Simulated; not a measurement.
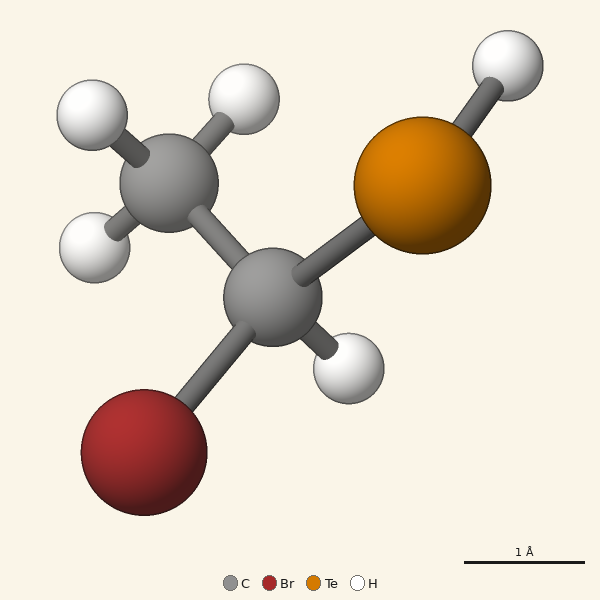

The picture shows the input geometry.

The calculation was set up as follows.

```yaml
crystal:
  periodic: [false, false, false]
  atoms:
    - {symbol: C, position_ang: [0.184344, 0.978273, -0.011944]}
    - {symbol: C, position_ang: [-0.231658, -0.382058, 0.476066]}
    - {symbol: Br, position_ang: [0.513442, -0.748306, 2.239850]}
    - {symbol: Te, position_ang: [0.417740, -2.011345, -0.780724]}
    - {symbol: H, position_ang: [-0.155894, 1.753434, 0.680363]}
    - {symbol: H, position_ang: [-0.264586, 1.168938, -0.990745]}
    - {symbol: H, position_ang: [1.267803, 1.047474, -0.112698]}
    - {symbol: H, position_ang: [-1.306754, -0.468295, 0.607543]}
    - {symbol: H, position_ang: [-0.336037, -1.384417, -2.124913]}
basis:
  gaussian: {orbitals: def2-SVP}
hamiltonian: {xc: {name: r2SCAN}, dispersion: d4}
md: {timestep: 1 fs, n_steps: 30, ensemble: nve, temperature: 700, initial_velocities: maxwell_boltzmann, seed: 838}
```

Command:

```sh
dft run in.yaml --threads 4 --pin off --events-out ev --progress --plain --max-ram 10444MiB
```

Result (its end):

```
mean field -79485.58867865 eV, -2921.0415066734 hartree, gradient 2.4e-5 eV, S^2 0.000000; 1 other end points of the search recorded, 0 dependent functions left out
the calculation of the forces begins
reference -79485.58868730 eV, -2921.0415069913 hartree; 38, 38 occupied and 73, 73 virtual orbitals, 1271 factors
md step    30: t =    30.00 fs  T =   357.2 K  F+E_penalty+E_count = -79485.64383393 eV  E_kin = 0.323235 eV  conserved = -79485.32059929 eV  (29 SCF iters, 3 dispersion substeps)
Total energy: -79485.64384259 eV, -2921.0435339106 hartree
Atom 0 at     0.169907     0.979189     0.154313 Å, force     0.929289    -2.031643    -1.092325 eV/Å
Atom 1 at    -0.256322    -0.429953     0.549946 Å, force     1.478463    -0.021862    -0.411434 eV/Å
Atom 2 at     0.521449    -0.663318     2.333228 Å, force    -0.024571    -0.537213     0.353956 eV/Å
Atom 3 at     0.407343    -2.060814    -0.866769 Å, force    -0.099029     0.224403     0.550462 eV/Å
Atom 4 at    -0.370059     1.630125     0.778212 Å, force    -0.640617     1.585593     0.870514 eV/Å
Atom 5 at     0.067120     1.171138    -0.901944 Å, force    -0.911091     0.263546    -0.780433 eV/Å
Atom 6 at     1.258179     1.060061     0.248734 Å, force     0.090481     0.156471     0.623474 eV/Å
Atom 7 at    -1.303170    -0.620358     0.706411 Å, force    -0.789843     0.173874    -0.092359 eV/Å
Atom 8 at     0.699716    -1.038945    -2.143107 Å, force    -0.033081     0.186831    -0.021856 eV/Å
Dipole moment:    -0.139144     0.261078    -0.265011 e Å
```

Self-consistency was reached.

Time and hardware: the run behind this (9 atoms in its input) took 77 s on 4 threads of Arm Neoverse V1. The host was shared, and the program was a development build.
